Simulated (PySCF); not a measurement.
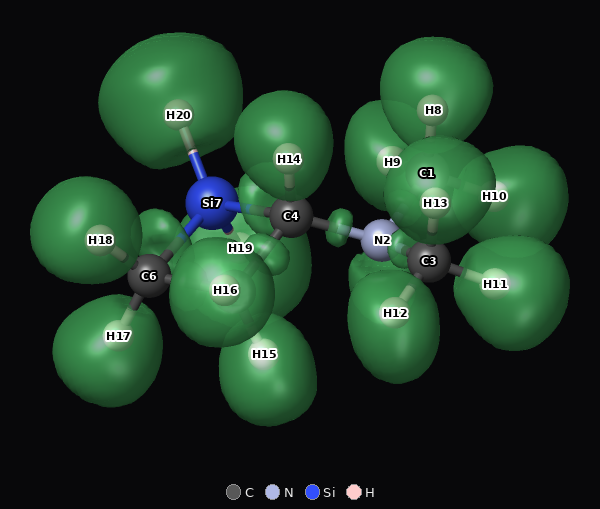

C5H13NSi. Isosurface of the electron localisation function at 0.85 (green), seen at an oblique angle. Core shells and regions of very low density are left out.

Geometry: GFN2-xTB.

Level of theory: PBE0/pcSseg-1, SCF density, gas phase, non-relativistic in PySCF.

```xyz
20

C     1.5150    1.1158   -1.1113
N     1.0138   -0.0701   -0.4560
C     2.0452   -0.6833    0.3562
C    -0.1809    0.2106    0.3165
C    -0.9242   -1.0490    0.8092
C    -2.3761   -0.6137    0.5368
Si   -1.7641    0.7804   -0.6156
H     1.8302    1.8962   -0.3988
H     0.7347    1.5287   -1.7498
H     2.3714    0.8472   -1.7297
H     2.8891   -0.9517   -0.2792
H     1.6546   -1.5889    0.8148
H     2.4063   -0.0150    1.1557
H     0.0560    0.8688    1.1749
H    -0.6554   -1.8930    0.1757
H    -0.7262   -1.3149    1.8478
H    -3.0035   -1.3991    0.1230
H    -2.8617   -0.2521    1.4417
H    -1.7963    0.4470   -2.0377
H    -2.2331    2.1468   -0.3772
```

**Describe the localisation domains.**

At this value the surface marks out two regions between bonded C–C atoms (shared pairs), three regions between bonded C–N atoms (shared pairs), two regions between bonded C–Si atoms (shared pairs), 13 regions around hydrogen nuclei and one lobe on N, pointing away from the bonds (lone pairs).

Values along some short contacts:
C–N (1.44 Å): the ELF peaks at about 0.95 between the atoms: a shared electron pair. C–C (1.54 Å): the ELF peaks at about 0.95 between the atoms; a shared electron pair.

Timing: the PBE0/pcSseg-1 NMR shielding run behind this (20 atoms in its input) took 69 s of wall time on one thread of Arm Neoverse N1, with a peak memory of 0.89 GiB. The host was shared with other jobs, which can slow a run.
